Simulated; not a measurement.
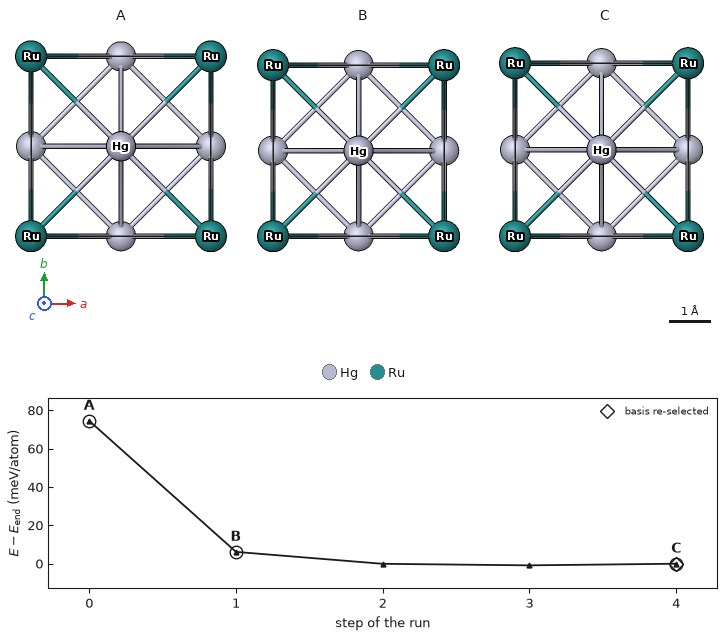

Frames of a relaxation of solid Hg₃Ru (built on the Cu3Au (L1_2)_221 type) (coarse preliminary run), marked on the history of the run. Style: ball-and-stick. Shown: the cell of the calculation, along the c axis.

Case: Cu3Au (L1_2) type (Pm-3m, No. 221).

Method: DFT PBE, scalar-relativistic, plane waves, PAW. Set-up: plane-wave cutoff 420 eV; k-point mesh 4 × 4 × 4; occupations gaussian; smearing width 0.1 eV; no spin polarisation; cell and atoms relaxed; force threshold 0.04 eV/Å; at most 70 steps.

Q: What happens along the run?

A: The energy falls by 74.5 meV per atom in 3 accepted moves (4 points after the start). All forces vanish by symmetry, so only the cell relaxes. Pressure: −8.74 GPa at the start and −0.09 GPa at the end. The SCF was repeated once at an unchanged geometry on a basis and grid sized afresh for the cell, which shifted the energy by 0.8 meV per atom at most. The atoms keep their places relative to the cell (all moves are under 0.005 Å). Cell: a = b = c 4.417 → 4.250 Å (−3.8 %). Volume −11.0 %. Near-neighbour distances that change, for instance: Hg–Hg 3.123 → 3.005 Å, Hg–Ru 3.123 → 3.005 Å. The space group stays Pm-3m (No. 221). From step 0 to 1: volume −13.9 %, energy −68.4 meV per atom. From step 1 to 4: volume +3.4 %, energy −6.2 meV per atom.

| step | E − E(0), meV/atom | pressure, GPa | volume, Å³/atom | note |
| --- | --- | --- | --- | --- |
| 0 | 0.00 | -8.74 | 21.546 |  |
| 1 | -68.35 | 3.89 | 18.546 |  |
| 2 | -74.58 | -1.12 | 19.377 |  |
| 3 | -75.38 | -0.10 | 19.185 |  |
| 4 | -74.53 | -0.09 | 19.185 | same geometry, new basis |

Timing: the PBE cell relaxation behind this (4 atoms in its input) took 9.4 s of wall time on one thread of Intel Xeon Platinum 8488C (Sapphire Rapids), with a peak memory of 0.4 GiB. Launch command: `dft run input.yaml --threads 1 --pin off --max-ram 2560MiB --backend cpu --events-out ev --progress --plain --runs-dir out`. The host was shared with other jobs. The program was a development build.
